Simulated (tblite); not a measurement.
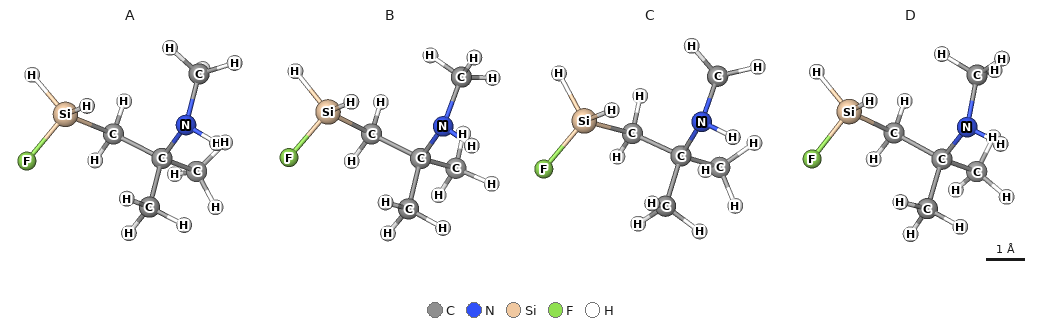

4 geometries from one relaxation of C₅H₁₄FNSi, in shuffled order. A ball-and-stick model, seen at a tilt.

The calculation used GFN2-xTB geometry optimisation, gas phase (tblite 0.8.0). 

### Put them in the order of the run, from the start to the converged end.

C, A, D, B. They are steps 0, 37, 63, 134, at +25.7 kcal/mol, +3.63 kcal/mol, +1.14 kcal/mol relative to the last. The largest move after the best rigid fit is that of an H atom, 1.24 Å. Largest moves by element: H 1.24 Å, F 0.37 Å, C 0.28 Å, Si 0.26 Å, N 0.13 Å. Among the contacts that change: F–Si 1.675 → 1.619 Å, C–C 1.494 → 1.539 Å, C–N 1.418 → 1.462 Å, H–N 1.059 → 1.015 Å. Bond angles that change, for instance: C–Si–H 107.4° → 116.6°, F–Si–H 112.6° → 103.5°, H–Si–H 105.4° → 113.6°. Among other motions, groups turn about C–N by about 55°, C–C by about 50°, C–C by about 20°. Over 134 geometry steps the energy falls by 25.7 kcal/mol.

Run time: the GFN2-xTB geometry optimisation behind this (22 atoms in its input) took 1.1 s on one thread of Arm Neoverse V1, with a peak memory of 0.24 GiB. The host was shared, so the time is rough.
